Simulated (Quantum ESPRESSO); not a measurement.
## AlAs, zinc blende: band edges under a change of volume

How fast do the gaps move when the cell is scaled evenly?

Calculated with Quantum ESPRESSO 7.5, PBEsol, GBRV 1.5 ultrasoft potentials, cutoff 680 eV, Fermi–Dirac smearing 0.02 eV, k-mesh 8×8×8, no spin polarisation, no spin-orbit coupling.

Reference cell, relaxed at zero pressure with PBEsol (F-43m): a = 4.0160 Å, b = 4.0160 Å, c = 4.0160 Å, α = 60.00°, β = 60.00°, γ = 60.00°.

```
atom       x       y       z
  As  0.7500  0.7500  0.7500
  Al  0.0000  0.0000  0.0000
```

Levels are read on the k-mesh and along lines from Γ to X = (0.5, 0, 0.5), L = (0.5, 0.5, 0.5), K = (0.375, 0.375, 0.75) and W = (0.5, 0.25, 0.75) in the reciprocal basis of this cell (the letters only name these points), and count from the highest filled level.

```
ln(V/V0)  gap (eV)  direct gap at Γ (eV)  lowest empty at X (eV)  lowest empty at L (eV)
 −0.0619     1.220                 2.356                   1.220                   2.249
 −0.0408     1.260                 2.188                   1.260                   2.170
  0.0000     1.333                 1.869                   1.333                   2.019
  0.0198     1.366                 1.718                   1.366                   1.947
  0.0392     1.397                 1.571                   1.397                   1.877
  0.0583     1.427                 1.429                   1.427                   1.810
```

**Question.** Fit the lowest empty level at L and give it at ln(V/V0) = −0.0202, a row left out above.

A straight line through the 6 rows: the means are 0.002433 for ln(V/V0) and 2.012 for the level, Σ(Δx)² = 0.01079 and ΣΔxΔy = −0.03947, so the slope is −0.03947/0.01079 = −3.6588 and the intercept 2.012 − (−3.6588)(0.002433) = 2.0209.

The slope is the volume deformation potential of this gap, −3.66 eV, as a mean over the range. The line gives 2.095 eV. The run itself gives 2.093 eV, so the estimate misses by 0.002 eV; the fitted rows themselves lie up to 0.002 eV off the law.

The gap lies below the direct one at Γ in every row. Semilocal functionals give gaps that are too small, and the error differs from valley to valley, so the order of close valleys can be wrong too. Spin-orbit coupling, left out here, splits the valence top by 0.1 eV or more with such elements and lowers the gap.

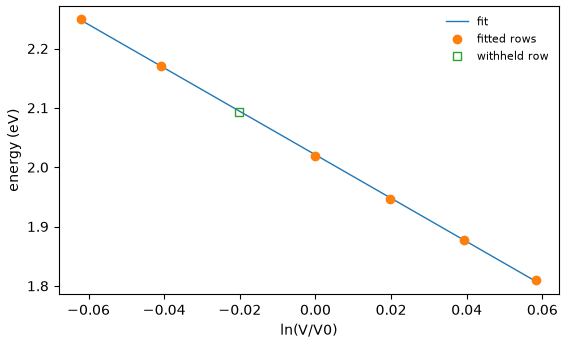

The fitted law, the rows behind it and the withheld row.

Wall times in the study that this comes from, which may hold more runs than are used here (Quantum ESPRESSO's pw.x, PBEsol, AlAs, 2 atoms, k-mesh 8×8×8, cutoff 680.3 eV), all on 4 MPI ranks of Arm Neoverse N1, shared host:

| run | runs | wall time |
| --- | --- | --- |
| cell relaxation | 1 | 16 s |
| relaxation of atoms, bands at fixed density and linear response | 7 | 51 to 56 s each |

[Logs are printed without paths, hosts, clocks, repeated set-up lines and the standing remarks that a program may print on its own settings, such as how far it seeks lower states.]
